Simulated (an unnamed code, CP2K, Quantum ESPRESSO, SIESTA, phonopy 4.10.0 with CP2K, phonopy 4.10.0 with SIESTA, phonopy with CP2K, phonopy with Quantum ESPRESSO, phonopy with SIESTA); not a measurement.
# ZrSeS (P3m1): modes at Γ in several programs, part 3 of 3

Wanted: relaxed cell and Γ modes of ZrSeS (P3m1), from more than one program.

unnamed code; DFT LDA, scalar-relativistic, plane waves, PAW (first level; the others are named where they enter).

So far, highest optical zone-centre mode (no LO-TO term) (cm⁻¹): step 6 (linear response in the unnamed code, LDA) 324; step 9 (force constants by phonopy, Quantum ESPRESSO LDA (own cell)) 324.

**12. Forces on displaced atoms, SIESTA LDA DZP (own cell)**

Level of this step: DFT LDA, numerical atomic orbitals (DZP), PseudoDojo norm-conserving pseudopotentials converted to PSML (SIESTA).

In this tall cell the chosen directions point almost along c, so the in-plane shifts are only some thousandths of an Å and the in-plane and shear modes carry more noise.

The input, forces.py:

```python
import os
import numpy as np
from ase.io import read, write
from ase.units import Rydberg
from ase.calculators.siesta import Siesta
from ase.calculators.siesta.parameters import Species
from glob import glob

def calculator(label):
    return Siesta(label='siesta', directory=label, command='mpirun -n 2 siesta < PREFIX.fdf > PREFIX.out', xc='PW92', basis_set='DZP',
                  energy_shift=0.002 * Rydberg, mesh_cutoff=400 * Rydberg, spin='non-polarized', pseudo_path=os.path.abspath('pseudo'), symlink_pseudos=True,
                  species=[Species(symbol=e, basis_set='DZP', pseudopotential=e + '.psml') for e in ['Zr', 'S', 'Se']],
                  fdf_arguments={'kgrid.MonkhorstPack': ['9 0 0 0.0', '0 9 0 0.0', '0 0 1 0.0'], 'SCF.DM.Tolerance': 1e-6, 'MaxSCFIterations': 200, 'SCF.MustConverge': True,
                                 'ElectronicTemperature': '0.01 eV', 'SCF.Mixer.Weight': 0.2, 'SCF.Mixer.History': 8, 'Diag.ParallelOverK': True})

forces = []
for name in sorted(glob('POSCAR-*')):
    atoms = read(name, format='vasp')
    atoms.calc = calculator(name.replace('POSCAR', 'disp'))
    forces.append(atoms.get_forces())
    print(name, 'energy', round(atoms.get_potential_energy(), 6), 'eV  largest force', round(float(abs(forces[-1]).max()), 5), 'eV/A', flush=True)
np.save('forces.npy', np.array(forces))
```

The input, POSCAR:

```
Zr S  Se
 1.0000000000000000
     3.6773975760885045    0.0000000000000000    0.0000000000000000
    -1.8386987880442522    3.1847197207079629    0.0000000000000000
     0.0000000000000000    0.0000000000000000   30.0000000000000000
 Zr  S   Se 
   1   1   1
Direct
  0.0000000000000000  0.0000000000000000  0.3352695000000000
  0.3333333333333334  0.6666666666666666  0.3814960000000000
  0.6666666666666667  0.3333333333333333  0.2798879000000000
```

The input, displace.py:

```python
import phonopy
from phonopy.interface.calculator import read_crystal_structure, write_supercells_with_displacements

cell, info = read_crystal_structure('POSCAR', interface_mode='vasp')
ph = phonopy.Phonopy(cell, supercell_matrix=[1, 1, 1], primitive_matrix='P')
ph.generate_displacements(distance=0.02)
write_supercells_with_displacements('vasp', ph.supercell, ph.supercells_with_displacements)
ph.save('phonopy_disp.yaml')
print(len(ph.supercells_with_displacements), 'displaced supercells of', len(ph.supercell), 'atoms')
```

Run with:

```bash
python displace.py
python forces.py
```

What it wrote:

```text
POSCAR-001 energy -4980.666448 eV  largest force 0.29402 eV/A
POSCAR-002 energy -4980.666448 eV  largest force 0.29606 eV/A
POSCAR-003 energy -4980.667526 eV  largest force 0.18511 eV/A
POSCAR-004 energy -4980.66752 eV  largest force 0.18671 eV/A
POSCAR-005 energy -4980.667549 eV  largest force 0.18355 eV/A
POSCAR-006 energy -4980.667604 eV  largest force 0.17824 eV/A
```

The largest force components lie between 0.18 and 0.30 eV/Å.

**13. From forces to phonons, SIESTA LDA DZP (own cell)**

The input, phonons.py:

```python
import numpy as np
import phonopy

ph = phonopy.load('phonopy_disp.yaml', produce_fc=False, is_nac=False)
f = np.load('forces.npy')
ph.forces = f - f.mean(axis=1, keepdims=True)
ph.produce_force_constants()
ph.symmetrize_force_constants()
ph.run_qpoints([[0, 0, 0]])
print('THz', np.round(ph.qpoints.frequencies[0], 3))
ph.set_irreps([0, 0, 0], degeneracy_tolerance=0.05)
ph.show_irreps()
```

Run with:

```bash
python phonons.py
```

What it wrote:

```text
THz [-0.    -0.     0.     3.073  3.073  6.78   6.782  6.782  9.665]

-------------------------------
  Irreducible representations
-------------------------------
q-point: [0. 0. 0.]
Point group: 3m
Point group at q-point: 3m

Original rotation matrices:

     1         2         3         4         5         6
 --------  --------  --------  --------  --------  --------
  1  0  0   0 -1  0  -1  1  0   0 -1  0  -1  1  0   1  0  0
  0  1  0   1 -1  0  -1  0  0  -1  0  0   0  1  0   1 -1  0
  0  0  1   0  0  1   0  0  1   0  0  1   0  0  1   0  0  1

Transformation matrix:

 1.000  0.000  0.000
 0.000  1.000  0.000
 0.000  0.000  1.000

Rotation matrices after transformation matrix:

     E        C3        C3        sgv       sgv       sgv
 --------  --------  --------  --------  --------  --------
  1  0  0   0 -1  0  -1  1  0   0 -1  0  -1  1  0   1  0  0
  0  1  0   1 -1  0  -1  0  0  -1  0  0   0  1  0   1 -1  0
  0  0  1   0  0  1   0  0  1   0  0  1   0  0  1   0  0  1

Character table:

  1 (  -0.000): Not found. Try adjusting tolerance value in IRREPS.
    ( 3,   0.0) ( 0,   0.0) ( 0,   0.0) ( 1,   0.0) ( 1,   0.0) ( 1,   0.0)

  4 (   3.073): E
    ( 2,   0.0) ( 1, 180.0) ( 1, 180.0) ( 0,   0.0) ( 0,   0.0) ( 0,   0.0)

  6 (   6.780): Not found. Try adjusting tolerance value in IRREPS.
    ( 3,   0.0) ( 0,   0.0) ( 0,   0.0) ( 1,   0.0) ( 1,   0.0) ( 1,   0.0)

  9 (   9.665): A1
    ( 1,   0.0) ( 1,   0.0) ( 1,   0.0) ( 1,   0.0) ( 1,   0.0) ( 1,   0.0)
```

Numbers from this step:

```yaml
highest_optical_zone_centre_mode_no_lo_to_term: 322.4 cm⁻¹
lowest_optical_zone_centre_mode: 102.5 cm⁻¹
```

No LO-TO term; unit eigenvectors of the mass-weighted matrix. The modes at Γ (shares of kinetic energy by element, %):

| mode | frequency (cm⁻¹) | Zr % | S % | Se % |
| --- | --- | --- | --- | --- |
| 1 | 0.0 | 45 | 16 | 39 |
| 2 | 0.0 | 45 | 16 | 39 |
| 3 | 0.0 | 45 | 16 | 39 |
| 4 | 102.5 | 49 | 0 | 51 |
| 5 | 102.5 | 49 | 0 | 51 |
| 6 | 226.1 | 24 | 15 | 61 |
| 7 | 226.2 | 6 | 84 | 10 |
| 8 | 226.2 | 6 | 84 | 10 |
| 9 | 322.4 | 31 | 69 | 0 |

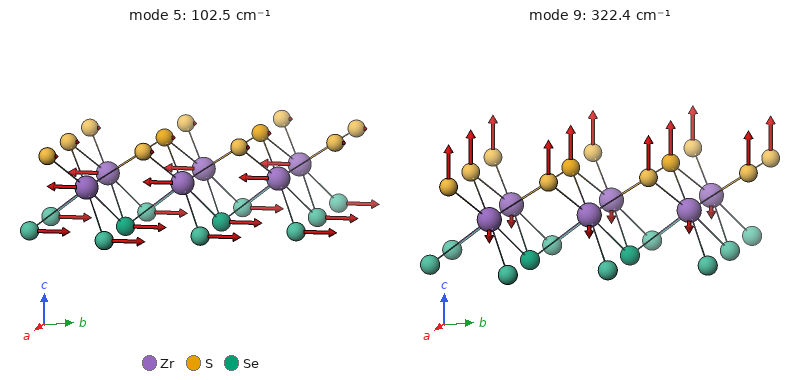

Displacement patterns of modes 5 and 9 at Γ; arrows are exaggerated. 1×2×1 cells are drawn. Some periodic images of atoms are drawn too.

The highest optical mode goes from 323.8 cm⁻¹ in the first level to 322.4 cm⁻¹, in a cell 1.1 % larger.

**14. The two compared: unnamed-code LDA and SIESTA LDA DZP (own cell)**

Modes are paired by rank here, not by symmetry.

Worked out from the results:

```
root-mean-square difference : 9.51 cm⁻¹
largest difference          : 15.86 cm⁻¹
```

Mode numbers are those of the first run; the acoustic modes at Γ are left out. Frequencies side by side, by row:

| q (reciprocal lattice) | mode | unnamed-code LDA (cm⁻¹) | SIESTA LDA DZP (own cell) (cm⁻¹) |
| --- | --- | --- | --- |
| 0 0 0 | 4 | 118.4 | 102.5 |
| 0 0 0 | 5 | 118.4 | 102.5 |
| 0 0 0 | 6 | 228.8 | 226.1 |
| 0 0 0 | 7 | 228.8 | 226.2 |
| 0 0 0 | 8 | 231.1 | 226.2 |
| 0 0 0 | 9 | 323.8 | 322.4 |

The largest difference on the solved modes is 15.9 cm⁻¹, 4.9 % of the first level's highest frequency, between 118 and 102 cm⁻¹ as paired by rank.

**15. Atoms to rest in the given cell, CP2K LDA DZVP-MOLOPT-SR-GTH**

The cell is kept, and the atoms are brought to rest at this level, so that the force constants belong to its own geometry. Gaussian orbitals (DZVP-MOLOPT-SR-GTH) carry the states and a plane-wave grid the density; both limit the forces.

This step: DFT LDA, Gaussian and plane waves, DZVP-MOLOPT-SR-GTH basis, GTH pseudopotentials (CP2K 2026.2).

The input, relax.py:

```python
import os
import numpy as np
from ase.io import read, write
from ase.units import Rydberg
from ase.calculators.cp2k import CP2K
from ase.constraints import FixSymmetry
from ase.optimize import BFGS

INP = '''&FORCE_EVAL
 &DFT
  &XC
   &XC_FUNCTIONAL PADE
   &END
  &END
  &MGRID
   REL_CUTOFF 60
  &END
  &QS
   EPS_DEFAULT 1E-12
  &END
  &KPOINTS
   SCHEME MONKHORST-PACK 9 9 1
   GAMMA_CENTERED T
  &END
  &SCF
   EPS_SCF 2E-8
   SCF_GUESS ATOMIC
   ADDED_MOS 8
   &DIAGONALIZATION
   &END
   &MIXING
    METHOD BROYDEN_MIXING
    ALPHA 0.2
    NBUFFER 10
   &END
   &SMEAR
    METHOD FERMI_DIRAC
    ELECTRONIC_TEMPERATURE 300
   &END
  &END
 &END
&END'''

def calculator(label):
    return CP2K(command='mpirun -n 2 cp2k.psmp -s', label=label, xc=None, basis_set='DZVP-MOLOPT-SR-GTH', basis_set_file='BASIS_MOLOPT',
                potential_file='GTH_POTENTIALS', pseudo_potential='GTH-PADE', cutoff=400 * Rydberg, max_scf=200,
                stress_tensor=False, print_level='MEDIUM', inp=INP)

atoms = read('POSCAR')
atoms.set_constraint(FixSymmetry(atoms, symprec=1e-3))
atoms.calc = calculator('relax')
opt = BFGS(atoms, trajectory='relax.traj')
if not opt.run(fmax=0.002, steps=80):
    raise RuntimeError('relaxation not converged')
print('cell', atoms.cell.cellpar().round(4), 'volume per atom', round(atoms.get_volume() / len(atoms), 4))
```

The input, POSCAR:

```
Zr S  Se
 1.0000000000000000
     3.6573243547212995    0.0000000000000000   -0.0000000000000000
    -1.8286621773606497    3.1673358010681749   -0.0000000000000000
    -0.0000000000000000   -0.0000000000000000   30.0000000000000000
 Zr  S   Se 
   1   1   1
Direct
 -0.0000000000000000 -0.0000000000000000  0.3348934901196732
  0.3333333333333333  0.6666666666666666  0.3809683632982592
  0.6666666666666665  0.3333333333333333  0.2808048132820675
```

Run with:

```bash
python relax.py
```

What it wrote:

```text
[clock times left out]
Step          Energy          fmax
BFGS:    0    -1824.921257        0.033185
BFGS:    1    -1824.921277        0.022006
BFGS:    2    -1824.921293        0.002102
BFGS:    3    -1824.921293        0.001792
cell [  3.6573   3.6573  30.      90.      90.     120.    ] volume per atom 115.8397
```

Hardly anything moved in the relaxation; the energy changed by under 0.2 meV an atom.

Worked out from the results:

* area per atom: 3.861 Å²

The free energy falls by 0.0 meV an atom, and the optimiser's largest gradient ends at 0.002 eV/Å.

**16. Displaced cells, CP2K LDA DZVP-MOLOPT-SR-GTH**

In this tall cell the chosen directions point almost along c, so the in-plane shifts are only some thousandths of an Å and the in-plane and shear modes carry more noise.

The input, forces.py:

```python
import os
import numpy as np
from ase.io import read, write
from ase.units import Rydberg
from ase.calculators.cp2k import CP2K
from glob import glob

INP = '''&FORCE_EVAL
 &DFT
  &XC
   &XC_FUNCTIONAL PADE
   &END
  &END
  &MGRID
   REL_CUTOFF 60
  &END
  &QS
   EPS_DEFAULT 1E-12
  &END
  &KPOINTS
   SCHEME MONKHORST-PACK 9 9 1
   GAMMA_CENTERED T
  &END
  &SCF
   EPS_SCF 2E-8
   SCF_GUESS ATOMIC
   ADDED_MOS 8
   &DIAGONALIZATION
   &END
   &MIXING
    METHOD BROYDEN_MIXING
    ALPHA 0.2
    NBUFFER 10
   &END
   &SMEAR
    METHOD FERMI_DIRAC
    ELECTRONIC_TEMPERATURE 300
   &END
  &END
 &END
&END'''

def calculator(label):
    return CP2K(command='mpirun -n 2 cp2k.psmp -s', label=label, xc=None, basis_set='DZVP-MOLOPT-SR-GTH', basis_set_file='BASIS_MOLOPT',
                potential_file='GTH_POTENTIALS', pseudo_potential='GTH-PADE', cutoff=400 * Rydberg, max_scf=200,
                stress_tensor=False, print_level='MEDIUM', inp=INP)

forces = []
for name in sorted(glob('POSCAR-*')):
    atoms = read(name, format='vasp')
    atoms.calc = calculator(name.replace('POSCAR', 'disp'))
    forces.append(atoms.get_forces())
    print(name, 'energy', round(atoms.get_potential_energy(), 6), 'eV  largest force', round(float(abs(forces[-1]).max()), 5), 'eV/A', flush=True)
    atoms.calc.close()
np.save('forces.npy', np.array(forces))
```

The input, POSCAR:

```
Zr S  Se
 1.0000000000000000
     3.6573243767439396    0.0000000000000000    0.0000000000000000
    -1.8286621883719694    3.1673358201403392    0.0000000000000000
     0.0000000000000000    0.0000000000000000   30.0000000000000000
 Zr  S   Se 
   1   1   1
Direct
  0.0000000000000000  0.0000000000000000  0.3349408000000000
  0.3333333333333333  0.6666666666666665  0.3809376000000000
  0.6666666666666666  0.3333333333333333  0.2807886000000000
```

displace.py is that of step 12.

Run with:

```bash
python displace.py
python forces.py
```

What it wrote:

```text
POSCAR-001 energy -1824.91817 eV  largest force 0.31328 eV/A
POSCAR-002 energy -1824.918179 eV  largest force 0.31296 eV/A
POSCAR-003 energy -1824.919386 eV  largest force 0.18887 eV/A
POSCAR-004 energy -1824.919424 eV  largest force 0.18829 eV/A
POSCAR-005 energy -1824.91936 eV  largest force 0.19599 eV/A
POSCAR-006 energy -1824.919314 eV  largest force 0.19596 eV/A
```

The largest force components lie between 0.19 and 0.31 eV/Å.

**17. From forces to phonons, CP2K LDA DZVP-MOLOPT-SR-GTH**

phonons.py is that of step 13.

Run with:

```bash
python phonons.py
```

What it wrote:

```text
THz [-0.     0.     0.     3.595  3.595  6.936  6.936  7.031  9.787]

-------------------------------
  Irreducible representations
-------------------------------
q-point: [0. 0. 0.]
Point group: 3m
Point group at q-point: 3m

Original rotation matrices:

     1         2         3         4         5         6
 --------  --------  --------  --------  --------  --------
  1  0  0   0 -1  0  -1  1  0   0 -1  0  -1  1  0   1  0  0
  0  1  0   1 -1  0  -1  0  0  -1  0  0   0  1  0   1 -1  0
  0  0  1   0  0  1   0  0  1   0  0  1   0  0  1   0  0  1

Transformation matrix:

 1.000  0.000  0.000
 0.000  1.000  0.000
 0.000  0.000  1.000

Rotation matrices after transformation matrix:

     E        C3        C3        sgv       sgv       sgv
 --------  --------  --------  --------  --------  --------
  1  0  0   0 -1  0  -1  1  0   0 -1  0  -1  1  0   1  0  0
  0  1  0   1 -1  0  -1  0  0  -1  0  0   0  1  0   1 -1  0
  0  0  1   0  0  1   0  0  1   0  0  1   0  0  1   0  0  1

Character table:

  1 (  -0.000): Not found. Try adjusting tolerance value in IRREPS.
    ( 3,   0.0) ( 0,   0.0) ( 0,   0.0) ( 1,   0.0) ( 1,   0.0) ( 1,   0.0)

  4 (   3.595): E
    ( 2,   0.0) ( 1, 180.0) ( 1, 180.0) ( 0,   0.0) ( 0,   0.0) ( 0,   0.0)

  6 (   6.936): E
    ( 2,   0.0) ( 1, 180.0) ( 1, 180.0) ( 0,   0.0) ( 0,   0.0) ( 0,   0.0)

  8 (   7.031): A1
    ( 1,   0.0) ( 1,   0.0) ( 1,   0.0) ( 1,   0.0) ( 1,   0.0) ( 1,   0.0)

  9 (   9.787): A1
    ( 1,   0.0) ( 1,   0.0) ( 1,   0.0) ( 1,   0.0) ( 1,   0.0) ( 1,   0.0)
```

Numbers from this step:

```
highest optical zone-centre mode (no LO-TO term) : 326.4 cm⁻¹
lowest optical zone-centre mode                  : 119.9 cm⁻¹
```

No LO-TO term; unit eigenvectors of the mass-weighted matrix. The modes at Γ (shares of kinetic energy by element, %):

| mode | frequency (cm⁻¹) | Zr % | S % | Se % |
| --- | --- | --- | --- | --- |
| 1 | 0.0 | 45 | 16 | 39 |
| 2 | 0.0 | 45 | 16 | 39 |
| 3 | 0.0 | 45 | 16 | 39 |
| 4 | 119.9 | 48 | 0 | 51 |
| 5 | 119.9 | 48 | 0 | 51 |
| 6 | 231.4 | 7 | 84 | 9 |
| 7 | 231.4 | 7 | 84 | 9 |
| 8 | 234.5 | 22 | 18 | 60 |
| 9 | 326.5 | 33 | 66 | 1 |

The highest optical mode goes from 323.8 cm⁻¹ in the first level to 326.4 cm⁻¹ in the same cell.

**18. The two compared: unnamed-code LDA and CP2K LDA DZVP-MOLOPT-SR-GTH 400**

Modes are paired by rank here, not by symmetry.

Numbers from this step:

```yaml
root_mean_square_difference: 2.48 cm⁻¹
largest_difference: 3.47 cm⁻¹
```

Mode numbers are those of the first run; the acoustic modes at Γ are left out. Frequencies side by side, by row:

| q (reciprocal lattice) | mode | unnamed-code LDA (cm⁻¹) | CP2K LDA DZVP-MOLOPT-SR-GTH 400 (cm⁻¹) |
| --- | --- | --- | --- |
| 0 0 0 | 4 | 118.4 | 119.9 |
| 0 0 0 | 5 | 118.4 | 119.9 |
| 0 0 0 | 6 | 228.8 | 231.4 |
| 0 0 0 | 7 | 228.8 | 231.4 |
| 0 0 0 | 8 | 231.1 | 234.5 |
| 0 0 0 | 9 | 323.8 | 326.4 |

The largest difference on the solved modes is 3.5 cm⁻¹, 1.1 % of the first level's highest frequency, between 231 and 235 cm⁻¹ as paired by rank.

**19. The ladder**

Results are set side by side.

Optical modes at the zone centre, no LO-TO term. Levels:

| level | volume (Å³/atom) | highest (cm⁻¹) | median (cm⁻¹) | lowest optical (cm⁻¹) | imaginary modes | CPU time (s) |
| --- | --- | --- | --- | --- | --- | --- |
| unnamed-code LDA | 115.8 | 323.8 | 228.8 | 118.4 | 0 | 347.1 |
| Quantum ESPRESSO LDA JTH PAW 40 (own cell) | 115.7 | 324.1 | 229.5 | 119.2 | 0 | – |
| SIESTA LDA DZP (own cell) | 117.1 | 322.4 | 226.2 | 102.5 | 0 | – |
| CP2K LDA DZVP-MOLOPT-SR-GTH 400 | 115.8 | 326.4 | 231.4 | 119.9 | 0 | – |

The highest mode spans 322.4 to 326.4 cm⁻¹ over the rows.

**20. What came out**

```json
{
  "space group after relaxation": "P3m1",
  "area per atom": "3.86 Å²",
  "gap on the k-mesh": "0.529 eV",
  "highest and lowest optical mode, unnamed-code LDA": "324 and 118 cm⁻¹",
  "highest and lowest optical mode, Quantum ESPRESSO LDA JTH PAW 40 (own cell)": "324 and 119 cm⁻¹",
  "highest and lowest optical mode, SIESTA LDA DZP (own cell)": "322 and 102 cm⁻¹",
  "highest and lowest optical mode, CP2K LDA DZVP-MOLOPT-SR-GTH 400": "326 and 120 cm⁻¹",
  "highest optical zone-centre mode (no LO-TO term) (first level)": "323.8 cm⁻¹"
}
```

With unnamed-code LDA the optical modes of ZrSeS at the zone centre run from 118 to 324 cm⁻¹, so it is stable at Γ. In the first level's cell, CP2K LDA DZVP-MOLOPT-SR-GTH 400 misses unnamed-code LDA by 0.77 % of its highest frequency (root mean square). Each in its own relaxed cell, Quantum ESPRESSO LDA JTH PAW 40 misses unnamed-code LDA by 0.22 %, and SIESTA LDA DZP, the farthest, misses it by 2.9 % of its highest frequency (root mean square). Of the further levels Quantum ESPRESSO LDA JTH PAW 40 (own cell) and CP2K LDA DZVP-MOLOPT-SR-GTH 400 stand closest, 0.58 % apart by the same measure. Where modes are paired by rank, a crossing of modes can hide larger changes than these shares show. No row of the table has an imaginary mode at the zone centre; other wavevectors were not solved. These are harmonic frequencies at zero temperature: anharmonic shifts and linewidths and thermal expansion are left out. The sheet is repeated along c with vacuum between and no cut of the Coulomb interaction. The sheet was typed on a prototype.

[Host names and launcher messages were left out of these logs when they were recorded.]

[Logs are printed without paths, hosts, clocks, repeated set-up lines and the standing remarks that a program may print on its own settings, such as how far it seeks lower states.]

[Hosts, paths, dates, database ids (printed as entryN), source tags and the programs' standing remarks are cut or masked in the printed files.]

[This study's Quantum ESPRESSO runs used version 7.5.]
